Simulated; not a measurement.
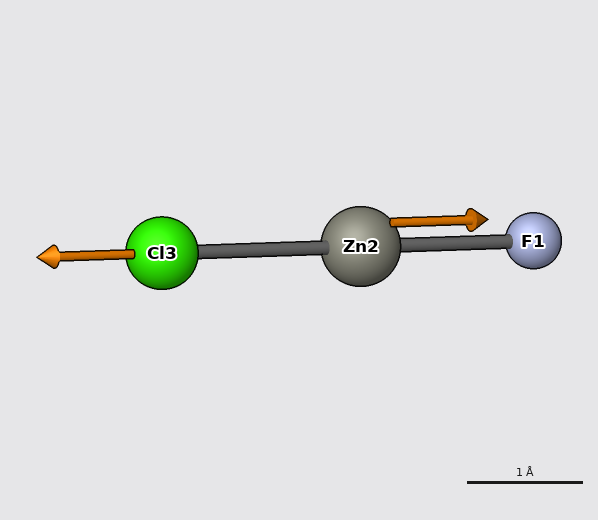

Arrows show the forces on the atoms, 0.7 Å of arrow for 1 eV/Å; forces under a tenth of the largest aren't drawn. Level of theory: PBE0-D4/def2-TZVP.

> Along which bond is the force strongest?

Zn2–Cl3, now 2.002 Å: the forces push its atoms apart, so a first step downhill lengthens it.

List the force components in the frame of the picture (x right, y up, z towards the viewer), in eV/Å.

| atom | Fx | Fy | Fz |
| --- | --- | --- | --- |
| F1 | 0.00 | 0.00 | 0.00 |
| Zn2 | 1.22 | 0.04 | −0.69 |
| Cl3 | −1.21 | −0.04 | 0.69 |

Run time: the run behind this (3 atoms in its input) took 1.4 s on 2 threads (processor not recorded). The program was a development build.
